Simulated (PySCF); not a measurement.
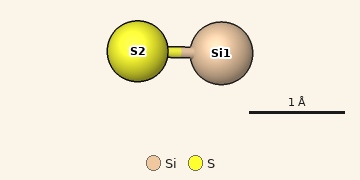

Fig. 1: The structure (ball-and-stick view, seen at a tilt; atoms are numbered from 1 in the order of the input). Bond lengths as drawn: S–Si 0.95 Å.

## Single-point calculation of SiS

System: SiS.
Method: UHF/6-311++g**, mp2 (PySCF 2.14.0).

Some settings of this run were made unusual or wrong on purpose.

Input file:
```python
from pyscf import gto, scf, mp

mol = gto.M(
    atom='Si 0 0 0; S 0 0 1.795',
    basis='6-311++g**',
    charge=0,
    spin=0,
    unit='bohr',
    verbose=4,
)
mf = scf.UHF(mol)
mf.kernel()
mp.MP2(mf, frozen=10).kernel()
mf.dip_moment()
print('orbital energies (hartree):', [e[max(0, n-3):n+3].round(4) for e, n in zip(mf.mo_energy, mol.nelec)])
```

Run as:
```bash
OMP_NUM_THREADS=1 python input.py
```

The program's output:
```
PySCF version 2.14.0

[INPUT] verbose = 4
[INPUT] num. atoms = 2
[INPUT] num. electrons = 30
[INPUT] charge = 0
[INPUT] spin (= nelec alpha-beta = 2S) = 0
[INPUT] symmetry False subgroup None
[INPUT] Mole.unit = bohr
[INPUT] Symbol           X                Y                Z      unit          X                Y                Z       unit  Magmom
[INPUT]  1 Si     0.000000000000   0.000000000000   0.000000000000 AA    0.000000000000   0.000000000000   0.000000000000 Bohr   0.0
[INPUT]  2 S      0.000000000000   0.000000000000   0.949873093601 AA    0.000000000000   0.000000000000   1.795000000000 Bohr   0.0

nuclear repulsion = 124.791086350975
number of shells = 28
number of NR pGTOs = 98
number of NR cGTOs = 60
basis = 6-311++g**
ecp = {}

******** <class 'pyscf.scf.uhf.UHF'> ********
method = UHF
initial guess = minao
damping factor = 0
level_shift factor = 0
DIIS = <class 'pyscf.scf.diis.CDIIS'>
diis_start_cycle = 1
diis_space = 8
diis_damp = 0
SCF conv_tol = 1e-09
SCF conv_tol_grad = None
SCF max_cycles = 50
direct_scf = True
direct_scf_tol = 1e-13
number electrons alpha = 15  beta = 15
Set gradient conv threshold to 3.16228e-05
init E= -688.514961767927
  alpha nocc = 15  HOMO = -0.0497280632219788  LUMO = 0.0739642377187999
  beta  nocc = 15  HOMO = -0.0649303420454057  LUMO = 0.0739642377187999
  HOMO = -0.049728063222  LUMO = 0.0739642377188  gap/eV = 3.36584
cycle= 1 E= -683.309385767987  delta_E= 5.21  |g|= 0.203  |ddm|= 2.73
  alpha nocc = 15  HOMO = -0.285734516421627  LUMO = 0.0423942398214335
  beta  nocc = 15  HOMO = -0.285937938659515  LUMO = 0.0423942398214335
  HOMO = -0.285734516422  LUMO = 0.0423942398214  gap/eV = 8.92884
cycle= 2 E= -683.341887501499  delta_E= -0.0325  |g|= 0.0853  |ddm|= 1.08
  alpha nocc = 15  HOMO = -0.258571513749246  LUMO = 0.0463212534614895
  beta  nocc = 15  HOMO = -0.258450127706084  LUMO = 0.0463212534614895
  HOMO = -0.258450127706  LUMO = 0.0463212534615  gap/eV = 8.29325
cycle= 3 E= -683.3450426143  delta_E= -0.00316  |g|= 0.023  |ddm|= 0.325
  alpha nocc = 15  HOMO = -0.259254826145678  LUMO = 0.0467767124069199
  beta  nocc = 15  HOMO = -0.259085366854919  LUMO = 0.0467767124069199
  HOMO = -0.259085366855  LUMO = 0.0467767124069  gap/eV = 8.32293
cycle= 4 E= -683.345510931736  delta_E= -0.000468  |g|= 0.00469  |ddm|= 0.183
  alpha nocc = 15  HOMO = -0.260229174182314  LUMO = 0.0466448954618057
  beta  nocc = 15  HOMO = -0.260126429655287  LUMO = 0.0466448954618057
  HOMO = -0.260126429655  LUMO = 0.0466448954618  gap/eV = 8.34767
cycle= 5 E= -683.345545613952  delta_E= -3.47e-05  |g|= 0.00105  |ddm|= 0.0569
  alpha nocc = 15  HOMO = -0.260131009040037  LUMO = 0.0466127922791999
  beta  nocc = 15  HOMO = -0.260079593531088  LUMO = 0.0466127922791999
  HOMO = -0.260079593531  LUMO = 0.0466127922792  gap/eV = 8.34552
cycle= 6 E= -683.34554835604  delta_E= -2.74e-06  |g|= 0.000289  |ddm|= 0.0174
  alpha nocc = 15  HOMO = -0.260038659905177  LUMO = 0.0466160084806753
  beta  nocc = 15  HOMO = -0.260017439386473  LUMO = 0.0466160084806753
  HOMO = -0.260017439386  LUMO = 0.0466160084807  gap/eV = 8.34392
cycle= 7 E= -683.345548599175  delta_E= -2.43e-07  |g|= 4.74e-05  |ddm|= 0.00532
  alpha nocc = 15  HOMO = -0.260027800663096  LUMO = 0.0466141497195388
  beta  nocc = 15  HOMO = -0.260016160939927  LUMO = 0.0466141497195388
  HOMO = -0.26001616094  LUMO = 0.0466141497195  gap/eV = 8.34384
cycle= 8 E= -683.345548603705  delta_E= -4.53e-09  |g|= 1.7e-05  |ddm|= 0.000849
  alpha nocc = 15  HOMO = -0.260024675887962  LUMO = 0.0466136744551774
  beta  nocc = 15  HOMO = -0.260018129509206  LUMO = 0.0466136744551774
  HOMO = -0.260018129509  LUMO = 0.0466136744552  gap/eV = 8.34388
cycle= 9 E= -683.34554860433  delta_E= -6.26e-10  |g|= 7.11e-06  |ddm|= 0.000335
  alpha nocc = 15  HOMO = -0.260024063425476  LUMO = 0.0466135094664408
  beta  nocc = 15  HOMO = -0.260019339909491  LUMO = 0.0466135094664408
  HOMO = -0.260019339909  LUMO = 0.0466135094664  gap/eV = 8.34390
Extra cycle  E= -683.345548604431  delta_E= -1e-10  |g|= 4.42e-06  |ddm|= 7.12e-05
converged SCF energy = -683.345548604431  <S^2> = 9.0225249e-10  2S+1 = 1

******** <class 'pyscf.mp.ump2.UMP2'> ********
nocc = (np.int64(5), np.int64(5)), nmo = (50, 50)
frozen orbitals 10
E(UMP2) = -683.53110657966  E_corr = -0.18555797522914
E(SCS-UMP2) = -683.529492747039  E_corr = -0.183944142608455
E_corr(same-spin) = -0.0446831857690524
E_corr(oppo-spin) = -0.140874789460087
Dipole moment(X, Y, Z, Debye): -0.00000,  0.00000,  1.45726
orbital energies (hartree): [array([-0.694 , -0.5174, -0.26  ,  0.0466,  0.0575,  0.0575]), array([-0.694 , -0.5174, -0.26  ,  0.0466,  0.0575,  0.0575])]
```

What the run reported:

```tsv
quantity	value
outcome	converged
SCF energy	−683.345549 hartree
dipole moment	1.46 D
hardware	1 CPU thread, shared host
wall time	1.2 s
```

Diagnosis:

Some settings of this run were drawn to be unusual or wrong. It converged; results that depend on the unusual settings are not reference values.

Hardware used: one thread of Intel Xeon Platinum 8375C. The machine was shared with other jobs.
